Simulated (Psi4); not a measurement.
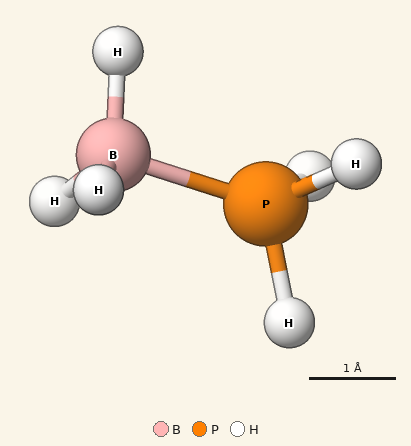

*The structure (ball-and-stick view, seen at a tilt).*

Bond lengths as drawn: B–H 1.21 Å, B–P 1.91 Å and H–P 1.41 Å.

Run report: BPH₆, energy and gradient calculation

BPH₆, SMILES [BH3-][PH3+], computed with HF/cc-pVTZ, RHF (Psi4 1.11).

The geometry comes from this level: PBE0-D4/def2-TZVP.

**Input file (bh6p.in)**
```
memory 1600 MB

molecule {
  0 1
  B     -0.556100     0.227200    -0.914000
  P      0.433900    -0.181600     0.667700
  H     -1.693400     0.343100    -0.520100
  H     -0.367800    -0.730200    -1.628000
  H     -0.055500     1.254200    -1.309900
  H      0.418800     0.755700     1.718800
  H      1.823100    -0.380300     0.547100
  H      0.089200    -1.345200     1.382600
  symmetry c1
}

set {
  basis cc-pVTZ
  scf_type df
  guess sap
}

e_tot, wfn = gradient('scf', return_wfn=True)
```

Machine: 1 thread of Intel Xeon @ 2.50GHz (Skylake/Cascade Lake), 64 GiB of memory available, shared host.

Launched with:
```bash
psi4 -i bh6p.in -o bh6p.out -n 1
```

**What the program printed**
```
Psi4 1.11 release

gradient() will perform analytic gradient computation.

   => Loading Basis Set <=

    Name: CC-PVTZ
    Role: ORBITAL
    Keyword: BASIS

         ---------------------------------------------------------
                                   SCF
                              RHF Reference
                        1 Threads,   1525 MiB Core
         ---------------------------------------------------------

  ==> Geometry <==

    Molecular point group: c1
    Full point group: C1

    Geometry (in Angstrom), charge = 0, multiplicity = 1:

       Center              X                  Y                   Z               Mass
    ------------   -----------------  -----------------  -----------------  -----------------
         B           -0.712946045272     0.294387662975    -1.139081459616    11.009305360000
         P            0.277053954728    -0.114412337025     0.442618540384    30.973761998420
         H           -1.850246045272     0.410287662975    -0.745181459616     1.007825032230
         H           -0.524646045272    -0.663012337025    -1.853081459616     1.007825032230
         H           -0.212346045272     1.321387662975    -1.534981459616     1.007825032230
         H            0.261953954728     0.822887662975     1.493718540384     1.007825032230
         H            1.666253954728    -0.313112337025     0.322018540384     1.007825032230
         H           -0.067646045272    -1.278012337025     1.157518540384     1.007825032230

  Running in c1 symmetry.

  Rotational constants: A =      1.90682  B =      0.36014  C =      0.36014 [cm^-1]
  Rotational constants: A =  57165.03458  B =  10796.71002  C =  10796.69711 [MHz]
  Nuclear repulsion =   59.544517156228110

  Charge       = 0
  Multiplicity = 1
  Electrons    = 26
  Nalpha       = 13
  Nbeta        = 13

  ==> Algorithm <==

  SCF Algorithm Type is DF.
  DIIS enabled.
  MOM disabled.
  Fractional occupation disabled.
  Guess Type is SAP.
  Energy threshold   = 1.00e-08
  Density threshold  = 1.00e-08
  Integral threshold = 1.00e-12

  ==> Primary Basis <==

  Basis Set: CC-PVTZ
    Blend: CC-PVTZ
    Number of shells: 58
    Number of basis functions: 148
    Number of Cartesian functions: 164
    Spherical Harmonics?: true
    Max angular momentum: 3

   => Loading Basis Set <=

    Name: (CC-PVTZ AUX)
    Role: JKFIT
    Keyword: DF_BASIS_SCF

  ==> Integral Setup <==

  DFHelper Memory: AOs need 0.067 GiB; user supplied 1.118 GiB.
  SCF_SUBTYPE=INCORE selected. In-core MEM_DF algorithm will be used.
  Using in-core AOs.

  ==> MemDFJK: Density-Fitted J/K Matrices <==

    J tasked:                   Yes
    K tasked:                   Yes
    wK tasked:                   No
    Memory [MiB]:              1144
    Algorithm:                 Core
    Schwarz Cutoff:           1E-12
    Mask sparsity (%):       0.4565
    Fitting Condition:        1E-10

   => Auxiliary Basis Set <=

  Basis Set: (CC-PVTZ AUX)
    Blend: CC-PVTZ-JKFIT
    Number of shells: 122
    Number of basis functions: 380
    Number of Cartesian functions: 451
    Spherical Harmonics?: true
    Max angular momentum: 4

  Minimum eigenvalue in the overlap matrix is 1.4164304354E-03.
  Reciprocal condition number of the overlap matrix is 2.1665051301E-04.
    Using symmetric orthogonalization.

  ==> Pre-Iterations <==

  ==> SAP guess <==

   => Molecular Quadrature <=

    Radial Scheme          =       TREUTLER
    Pruning Scheme         =           NONE
    Nuclear Scheme         =       TREUTLER

    Blocking Scheme        =         OCTREE
    BS radius alpha        =              1
    Pruning alpha          =              1
    Radial Points          =             75
    Spherical Points       =            302
    Total Points           =         173746
    Total Blocks           =           1350
    Max Points             =            256
    Max Functions          =            148
    Weights Tolerance      =       1.00E-15

   -------------------------------------------------------
    Irrep   Nso     Nmo     Nalpha   Nbeta   Ndocc  Nsocc
   -------------------------------------------------------
     A        148     148      13      13      13       0
   -------------------------------------------------------
    Total     148     148      13      13      13       0
   -------------------------------------------------------

  ==> Iterations <==

                           Total Energy        Delta E     RMS |[F,P]|

   @DF-RHF iter   1:  -367.88437902246625   -3.67884e+02   8.65627e-03 DIIS/ADIIS
   @DF-RHF iter   2:  -368.73942902865480   -8.55050e-01   3.25592e-03 DIIS/ADIIS
   @DF-RHF iter   3:  -368.90057001200637   -1.61141e-01   4.27066e-04 DIIS/ADIIS
   @DF-RHF iter   4:  -368.90406706651737   -3.49705e-03   9.48349e-05 DIIS
   @DF-RHF iter   5:  -368.90435953672755   -2.92470e-04   1.95949e-05 DIIS
   @DF-RHF iter   6:  -368.90437248114250   -1.29444e-05   3.50996e-06 DIIS
   @DF-RHF iter   7:  -368.90437275467565   -2.73533e-07   8.11153e-07 DIIS
   @DF-RHF iter   8:  -368.90437277403367   -1.93580e-08   1.44416e-07 DIIS
   @DF-RHF iter   9:  -368.90437277474547   -7.11793e-10   3.01739e-08 DIIS
   @DF-RHF iter  10:  -368.90437277477866   -3.31966e-11   4.40228e-09 DIIS
  Energy and wave function converged.

  ==> Post-Iterations <==

    Orbital Energies [Eh]
    ---------------------

    Doubly Occupied:

       1A    -80.003673     2A     -7.546820     3A     -7.527870
       4A     -5.441328     5A     -5.441328     6A     -5.440181
       7A     -0.923819     8A     -0.694403     9A     -0.585224
      10A     -0.585197    11A     -0.439093    12A     -0.437237
      13A     -0.437223

    Virtual:

      14A      0.114365    15A      0.143772    16A      0.143778
      17A      0.176359    18A      0.217102    19A      0.217120
      20A      0.242039    21A      0.273617    22A      0.273619
      23A      0.276120    24A      0.313402    25A      0.313406
      26A      0.414499    27A      0.414509    28A      0.426151
      29A      0.502543    30A      0.502547    31A      0.526527
      32A      0.540610    33A      0.594121    34A      0.594157
      35A      0.653953    36A      0.684882    37A      0.711207
      38A      0.711234    39A      0.792298    40A      0.792319
      41A      0.862849    42A      0.870321    43A      0.950678
      44A      0.985228    45A      0.985229    46A      1.011284
      47A      1.023367    48A      1.023406    49A      1.097602
      50A      1.097734    51A      1.141517    52A      1.241114
      53A      1.241200    54A      1.254895    55A      1.357701
      56A      1.357718    57A      1.454007    58A      1.469853
      59A      1.469916    60A      1.540607    61A      1.540690
      62A      1.575356    63A      1.659227    64A      1.659242
      65A      1.708894    66A      1.761476    67A      1.761553
      68A      1.784570    69A      1.796743    70A      1.809710
      71A      1.809755    72A      1.940977    73A      1.941018
      74A      1.960636    75A      2.045987    76A      2.046058
      77A      2.064660    78A      2.151828    79A      2.281425
      80A      2.281454    81A      2.306972    82A      2.307061
      83A      2.398606    84A      2.417478    85A      2.543686
      86A      2.543700    87A      2.748165    88A      2.748220
      89A      2.806324    90A      2.893787    91A      2.893792
      92A      2.918078    93A      3.017153    94A      3.017185
      95A      3.286005    96A      3.286055    97A      3.350911
      98A      3.412493    99A      3.422158   100A      3.474118
     101A      3.474169   102A      3.559570   103A      3.701030
     104A      3.701083   105A      3.725595   106A      3.725620
     107A      3.779066   108A      3.896864   109A      3.896913
     110A      3.933381   111A      3.980301   112A      4.005221
     113A      4.045392   114A      4.045416   115A      4.076847
     116A      4.140410   117A      4.157687   118A      4.157739
     119A      4.229125   120A      4.229144   121A      4.233290
     122A      4.288406   123A      4.380709   124A      4.380720
     125A      4.420756   126A      4.420986   127A      4.430010
     128A      4.476665   129A      4.492459   130A      4.492496
     131A      4.589625   132A      4.589689   133A      4.695183
     134A      4.695259   135A      4.728775   136A      4.899853
     137A      4.927946   138A      4.928016   139A      5.122884
     140A      5.122960   141A      5.205058   142A      5.301154
     143A      5.301202   144A      5.319614   145A      5.319653
     146A      5.320111   147A      6.652478   148A     11.387107

    Final Occupation by Irrep:
              A
    DOCC [    13 ]
    NA   [    13 ]
    NB   [    13 ]

  @DF-RHF Final Energy:  -368.90437277477866

   => Energetics <=

    Nuclear Repulsion Energy =             59.5445171562281104
    One-Electron Energy =                -625.8909875148601714
    Two-Electron Energy =                 197.4420975838533536
    Total Energy =                       -368.9043727747786647

Computation Completed

Properties will be evaluated at   0.000000,   0.000000,   0.000000 [a0]

Properties computed using the SCF density matrix

 Multipole Moments:

 ------------------------------------------------------------------------------------
     Multipole            Electronic (a.u.)      Nuclear  (a.u.)        Total (a.u.)
 ------------------------------------------------------------------------------------

 L = 1.  Multiply by 2.5417464519 to convert [e a0] to [Debye]
 Dipole X            :          1.1463961           -0.2562415            0.8901546
 Dipole Y            :         -0.4737774            0.1061634           -0.3676141
 Dipole Z            :          1.8305398           -0.4084037            1.4221361
 Magnitude           :                                                    1.7175524

 ------------------------------------------------------------------------------------

	total time  =          3 seconds =       0.05 minutes

         ------------------------------------------------------------
                                   SCF GRAD
         ------------------------------------------------------------

  ==> Geometry <==

    Molecular point group: c1
    Full point group: C1

    Geometry (in Angstrom), charge = 0, multiplicity = 1:

       Center              X                  Y                   Z               Mass
    ------------   -----------------  -----------------  -----------------  -----------------
         B           -0.712946045272     0.294387662975    -1.139081459616    11.009305360000
         P            0.277053954728    -0.114412337025     0.442618540384    30.973761998420
         H           -1.850246045272     0.410287662975    -0.745181459616     1.007825032230
         H           -0.524646045272    -0.663012337025    -1.853081459616     1.007825032230
         H           -0.212346045272     1.321387662975    -1.534981459616     1.007825032230
         H            0.261953954728     0.822887662975     1.493718540384     1.007825032230
         H            1.666253954728    -0.313112337025     0.322018540384     1.007825032230
         H           -0.067646045272    -1.278012337025     1.157518540384     1.007825032230

  Nuclear repulsion =   59.544517156228110

  ==> Basis Set <==

  Basis Set: CC-PVTZ
    Blend: CC-PVTZ
    Number of shells: 58
    Number of basis functions: 148
    Number of Cartesian functions: 164
    Spherical Harmonics?: true
    Max angular momentum: 3

  ==> DFJKGrad: Density-Fitted SCF Gradients <==

    Gradient:                    1
    J tasked:                  Yes
    K tasked:                  Yes
    wK tasked:                  No
    Integrals threads:           1
    Memory [MiB]:             1144
    Schwarz Cutoff:          1E-12
    Fitting Condition:       1E-10

   => Auxiliary Basis Set <=

  Basis Set: (CC-PVTZ AUX)
    Blend: CC-PVTZ-JKFIT
    Number of shells: 122
    Number of basis functions: 380
    Number of Cartesian functions: 451
    Spherical Harmonics?: true
    Max angular momentum: 4

  -Total Gradient:
     Atom            X                  Y                   Z
    ------   -----------------  -----------------  -----------------
       1        0.007591191073    -0.003165180483     0.012129209016
       2       -0.015432671914     0.006410627961    -0.024632506489
       3       -0.000597787973    -0.000119138524     0.001341951741
       4        0.000771078573    -0.001217412428     0.000191832555
       5        0.001108221872     0.000829014180     0.000520011575
       6        0.001059562382     0.002454181731     0.005036089438
       7        0.005471012255    -0.001084423768     0.001400992448
       8        0.000029393734    -0.004107668669     0.004012419717

	total time  =          1 seconds =       0.02 minutes

    Psi4 run time: 0:00:04.87
```

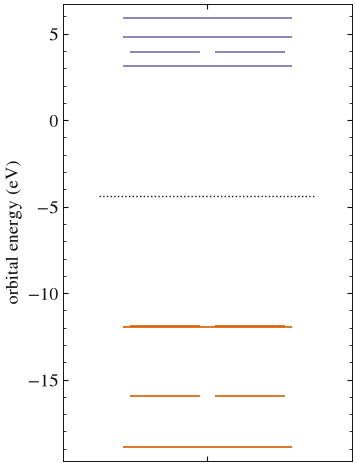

*Orbital energies near the frontier; the dotted line parts filled from empty levels, and levels within 0.02 eV of each other stand side by side.*

Highest filled −11.90 eV, lowest empty 3.11 eV, 15.01 eV apart.

**Key numbers**

```tsv
quantity	value
outcome	converged
total energy	−368.904373 hartree
basis functions	148
largest force	1.531 eV/Å
HOMO	−11.90 eV
LUMO	3.11 eV
dipole moment	4.37 D
wall time	6.9 s
peak memory	0.34 GiB
```
